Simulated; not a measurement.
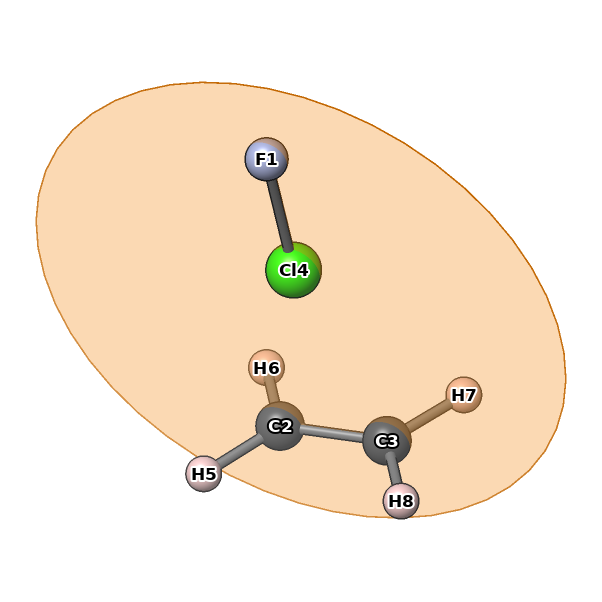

A disc through the centre of mass is drawn in. Distant atoms are faded towards the background colour. The computed structure is the end point of a PBE0-D4/def2-TZVP optimisation. No frequency run is at hand to confirm it as a minimum.

Is the plane of the disc a mirror plane of the structure?

Yes. The reflection leaves F1, C2, C3, Cl4 in place and moves H5 ↔ H6; H7 ↔ H8. The point group is C2v.

Cost: the PBE0-D4/def2-TZVP run behind this (8 atoms in its input) needed 19 s (wall time) on 2 threads of Arm Neoverse V2. The host was shared, so the time is rough. The program was a development build.
